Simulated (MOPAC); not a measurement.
**AuNH4O (SMILES [NH3+][Au-][OH]): levels of theory compared**

We compute a comparison of 3 runs (PM6, PM6-D3H4, PM7) of AuNH4O. 

The calculation is run with MOPAC 23.2.5.

3 further runs of the same task are left out: 3 set aside as unsound or not needed.

### 1 Starting point

The species is AuNH4O (7 atoms), meant as a singlet with charge 0. SMILES: `[NH3+][Au-][OH]`. Geometry: relaxed at PBE0-D4/def2-TZVP. This is one conformer, not always the lowest.

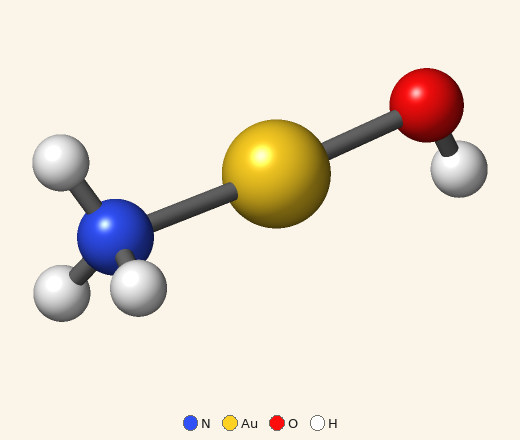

Viewed from a chosen angle; nitrogen blue, gold amber, oxygen red, hydrogen white.

### 2 Energy and forces at PM6 (run 1)

calc.mop

```
PM6 1SCF BONDS GRADIENTS DISP AUX(PRECISION=6) THREADS=1
AuH4NO, PM6

N     -1.149400 1     0.652500 1    -0.223600 1
Au     0.698100 1    -0.236800 1     0.070300 1
O      2.482600 1    -0.981300 1     0.305900 1
H     -1.842200 1    -0.033100 1    -0.505300 1
H     -1.096800 1     1.357800 1    -0.951600 1
H     -1.481700 1     1.101800 1     0.623400 1
H      2.389500 1    -1.860900 1     0.680800 1
```

Launch:

```sh
mopac calc.mop
```

calc.out:

```text
MOPAC v23.2.5
PM6 CALCULATION RESULTS
[...]
           Empirical Formula: H4 N O Au  =     7 atoms
      MOLECULAR POINT GROUP   :   C1
[...]
     SCF FIELD WAS ACHIEVED
[...]
                              SUM =         66.89136 KCAL/MOL = FINAL HEAT OF FORMATION
          TOTAL ENERGY            =      -1069.52700 EV
          ELECTRONIC ENERGY       =      -2445.94260 EV
          CORE-CORE REPULSION     =       1376.41560 EV
          COSMO AREA              =         93.82 SQUARE ANGSTROMS
          COSMO VOLUME            =         70.75 CUBIC ANGSTROMS
          GRADIENT NORM           =         49.17425          =       18.58612 PER ATOM
          IONIZATION POTENTIAL    =          9.255781 EV
          HOMO LUMO ENERGIES (EV) =         -9.256 -1.712
          NO. OF FILLED LEVELS    =         13
          MOLECULAR WEIGHT        =        231.0042         POINT GROUP:  C1
[...]
              NET ATOMIC CHARGES AND DIPOLE CONTRIBUTIONS
  ATOM NO.   TYPE          CHARGE      No. of ELECS.   s-Pop       p-Pop       d-Pop
    1          N          -0.549023        5.5490     1.51392     4.03510
    2         Au           0.420136       10.5799     0.89418     0.02377     9.66191
    3          O          -0.884101        6.8841     1.82808     5.05602
    4          H           0.234313        0.7657     0.76569
    5          H           0.238434        0.7616     0.76157
    6          H           0.236665        0.7633     0.76334
    7          H           0.303577        0.6964     0.69642
 DIPOLE           X         Y         Z       TOTAL
 POINT-CHG.    -7.632     2.025    -0.525     7.914
 HYBRID        -0.982     0.173    -0.036     0.997
 SUM           -8.614     2.198    -0.561     8.907
[...]
 * JOB ENDED NORMALLY *
[...]
```

It took 0.04 s on 1 thread of Arm Neoverse N1, shared host.

### 3 Energy and forces at PM6-D3H4 (run 2)

input.mop

```
PM6-D3H4 1SCF BONDS GRADIENTS DISP THREADS=1 AUX(PRECISION=6)
AuH4NO charge 0

N     -1.149400 1     0.652500 1    -0.223600 1
Au     0.698100 1    -0.236800 1     0.070300 1
O      2.482600 1    -0.981300 1     0.305900 1
H     -1.842200 1    -0.033100 1    -0.505300 1
H     -1.096800 1     1.357800 1    -0.951600 1
H     -1.481700 1     1.101800 1     0.623400 1
H      2.389500 1    -1.860900 1     0.680800 1
```

Launch:

```sh
mopac input.mop
```

input.out:

```text
MOPAC v23.2.5
PM6-D3H4 CALCULATION RESULTS
[...]
           Empirical Formula: H4 N O Au  =     7 atoms
      MOLECULAR POINT GROUP   :   C1
[...]
     SCF FIELD WAS ACHIEVED
[...]
                              SUM =         76.30409 KCAL/MOL = FINAL HEAT OF FORMATION
          TOTAL ENERGY            =      -1069.52700 EV
          ELECTRONIC ENERGY       =      -2445.94260 EV
          CORE-CORE REPULSION     =       1376.41560 EV
          COSMO AREA              =         93.82 SQUARE ANGSTROMS
          COSMO VOLUME            =         70.75 CUBIC ANGSTROMS
          GRADIENT NORM           =         62.54899          =       23.64130 PER ATOM
          IONIZATION POTENTIAL    =          9.255781 EV
          HOMO LUMO ENERGIES (EV) =         -9.256 -1.712
          NO. OF FILLED LEVELS    =         13
          MOLECULAR WEIGHT        =        231.0042         POINT GROUP:  C1
[...]
              NET ATOMIC CHARGES AND DIPOLE CONTRIBUTIONS
  ATOM NO.   TYPE          CHARGE      No. of ELECS.   s-Pop       p-Pop       d-Pop
    1          N          -0.549023        5.5490     1.51392     4.03510
    2         Au           0.420136       10.5799     0.89418     0.02377     9.66191
    3          O          -0.884101        6.8841     1.82808     5.05602
    4          H           0.234313        0.7657     0.76569
    5          H           0.238434        0.7616     0.76157
    6          H           0.236665        0.7633     0.76334
    7          H           0.303577        0.6964     0.69642
 DIPOLE           X         Y         Z       TOTAL
 POINT-CHG.    -7.632     2.025    -0.525     7.914
 HYBRID        -0.982     0.173    -0.036     0.997
 SUM           -8.614     2.198    -0.561     8.907
[...]
 * JOB ENDED NORMALLY *
[...]
```

Run time: 0.04 s. Hardware: 1 thread of Arm Neoverse N1, shared host.

### 4 Energy and gradient at PM7 (run 3)

job.mop

```
PM7 1SCF DISP GRADIENTS BONDS AUX(PRECISION=9) THREADS=1
AuH4NO, PM7

N -1.149400 1 0.652500 1 -0.223600 1
Au 0.698100 1 -0.236800 1 0.070300 1
O 2.482600 1 -0.981300 1 0.305900 1
H -1.842200 1 -0.033100 1 -0.505300 1
H -1.096800 1 1.357800 1 -0.951600 1
H -1.481700 1 1.101800 1 0.623400 1
H 2.389500 1 -1.860900 1 0.680800 1
```

Launch:

```sh
mopac job.mop
```

job.out:

```text
MOPAC v23.2.5
PM7 CALCULATION RESULTS
[...]
           Empirical Formula: H4 N O Au  =     7 atoms
      MOLECULAR POINT GROUP   :   C1
[...]
     SCF FIELD WAS ACHIEVED
[...]
                              SUM =         45.51289 KCAL/MOL = FINAL HEAT OF FORMATION
          TOTAL ENERGY            =      -1217.29581 EV
          ELECTRONIC ENERGY       =      -2599.78803 EV
          CORE-CORE REPULSION     =       1382.49222 EV
          COSMO AREA              =         93.82 SQUARE ANGSTROMS
          COSMO VOLUME            =         70.75 CUBIC ANGSTROMS
          GRADIENT NORM           =         72.27182          =       27.31618 PER ATOM
          IONIZATION POTENTIAL    =          8.301021 EV
          HOMO LUMO ENERGIES (EV) =         -8.301  0.496
          NO. OF FILLED LEVELS    =         13
          MOLECULAR WEIGHT        =        231.0042         POINT GROUP:  C1
[...]
              NET ATOMIC CHARGES AND DIPOLE CONTRIBUTIONS
  ATOM NO.   TYPE          CHARGE      No. of ELECS.   s-Pop       p-Pop       d-Pop
    1          N          -0.514301        5.5143     1.50666     4.00764
    2         Au           0.140353       10.8596     1.07389     0.05304     9.73272
    3          O          -0.698942        6.6989     1.87316     4.82579
    4          H           0.265150        0.7348     0.73485
    5          H           0.268611        0.7314     0.73139
    6          H           0.267281        0.7327     0.73272
    7          H           0.271847        0.7282     0.72815
 DIPOLE           X         Y         Z       TOTAL
 POINT-CHG.    -7.568     2.217    -0.609     7.910
 HYBRID        -0.613     0.045     0.003     0.615
 SUM           -8.181     2.263    -0.607     8.510
[...]
 * JOB ENDED NORMALLY *
[...]
```

It took 0.04 s on 1 thread of Arm Neoverse N1, shared host.

### 5 All runs side by side

```
run     level  heat of formation (kcal/mol)  dipole moment (D)  HOMO energy (eV)  LUMO energy (eV)  wall time
  1       PM6                         66.89               8.91             -9.26             -1.71     0.04 s
  2  PM6-D3H4                         76.30               8.91             -9.26             -1.71     0.04 s
  3       PM7                         45.51               8.51             -8.30              0.50     0.04 s
```

### 6 What came out

| quantity | value |
| --- | --- |
| run 3: total energy | -44.73480 Eh |
| run 3: dipole moment | 8.51 D |
| run 3: HOMO energy | -8.30 eV |
| run 3: LUMO energy | 0.50 eV |
| run 3: HOMO–LUMO gap | 8.80 eV |
| run 3: dispersion energy | -0.86 kJ/mol |
| run 3: heat of formation at this unrelaxed shape | 45.5 kcal/mol |
| run 3: largest force on an atom | 2.511 eV/Å |

In words: The dipole moment (its size) runs from 8.51 D (PM7) to 8.91 D (PM6). The HOMO–LUMO gap runs from 7.54 eV (PM6) to 8.80 eV (PM7). Force-field and semi-empirical energies have zeros of their own, so their totals don't compare. All runs together took 0.12 s, the longest 0.04 s.
